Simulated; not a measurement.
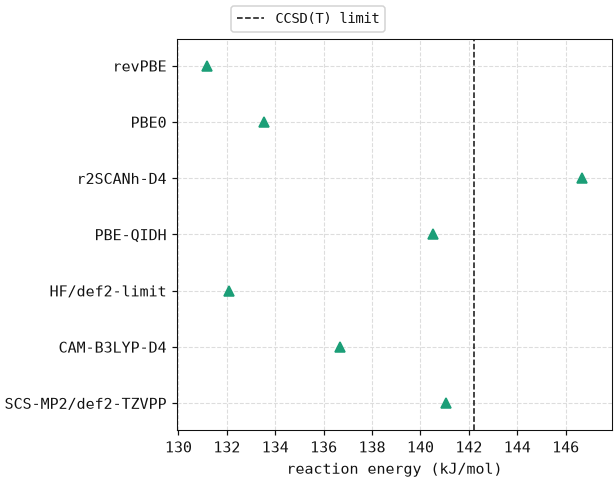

Electronic reaction energy of CH₃AlClFSe (C[Se][Al]([F])[Cl]) + H₂ ([H][H]) → CH₄AlFSe (C[Se][AlH][F]) + HCl (Cl) (SMILES in brackets) at several levels (functionals in def2-TZVPP unless a basis is named), isolated molecules at PBE0-D4 triple-zeta geometries, minima by their frequencies, no zero-point or thermal terms. The line is frozen-core CCSD(T) at the basis limit (MP2 extrapolated from triple and quadruple zeta, plus CCSD(T) less MP2 in a smaller set). PBE-QIDH holds a correlation term that converges slowly with the basis, so part of the distance to the limit is basis error. No dispersion term is added to revPBE, PBE0 and PBE-QIDH. The distance of SCS-MP2/def2-TZVPP to the limit includes basis error. The limit lies 4.7 kJ/mol from CCSD(T)/def2-TZVPP, so the line itself is uncertain by a part of that.

What range do the values span, the line included?

From 131.2 kJ/mol (revPBE) to 146.7 kJ/mol (r2SCANh-D4).

What do zero-point energy and temperature add?

Zero-point change 4.8 kJ/mol; at 298.15 K and 1 bar the CCSD(T) limit plus thermal terms gives an enthalpy of reaction of 143.9 and a free energy of 138.8 kJ/mol (harmonic PBE0-D4 modes, ideal gas).

Note: no scalar relativity up to krypton; outer-core shells are correlated without core-valence functions, which makes the correlated values less sure; one conformer of each flexible molecule.
